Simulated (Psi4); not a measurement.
Molecule: CO₂, SMILES O=C=O.

```xyz
3

O      0.0000     0.0000    -1.1742
C      0.0000     0.0000     0.0000
O      0.0000     0.0000     1.1742
```

Unscaled harmonic wavenumbers and double-harmonic intensities, PBE/def2-SVP (dispersion D3(BJ)), Psi4, at a geometry relaxed at this level, isolated molecule. Modes within 2 cm⁻¹ of each other count as one line, with their intensities summed. Lorentzian lines of 24 cm⁻¹ full width. Close modes add up in the curve.

Question: Which lines are the most intense, and is the structure a minimum?

Answer: The most intense lines lie at 2422.3 cm⁻¹ (490.7 km/mol) and 623.7 cm⁻¹ (46.4 km/mol). It has no imaginary mode, so it is a minimum.

| cm⁻¹ | km/mol |
| --- | --- |
| 623.7 (×2) | 46.4 |
| 1339.5 | 0.0 |
| 2422.3 | 490.7 |

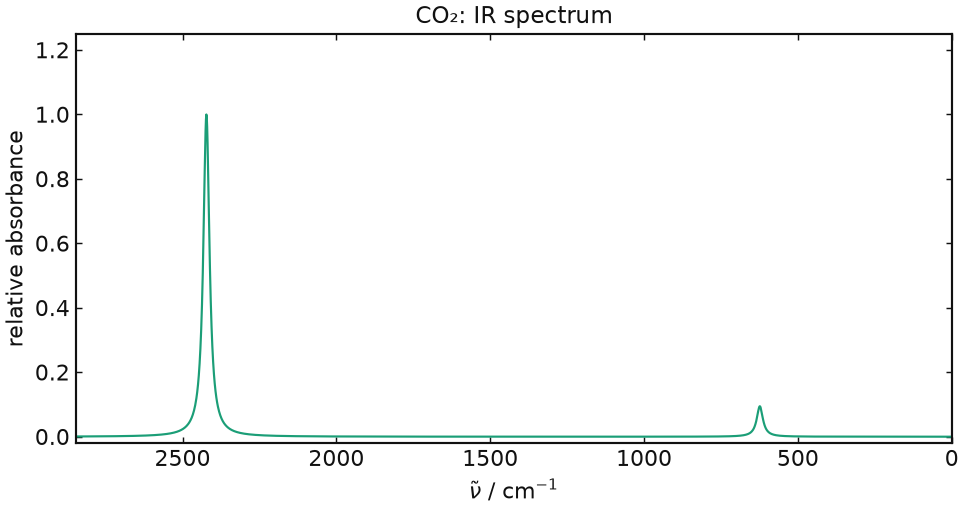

Known limits of this run: double-zeta basis.

Cost: the Psi4 run behind this (3 atoms in its input) took 11 s on one thread of AMD EPYC 9R45 (Zen 5). The command was `psi4 -i calc.inp -o calc.out -n 1`. The host was shared with other jobs.
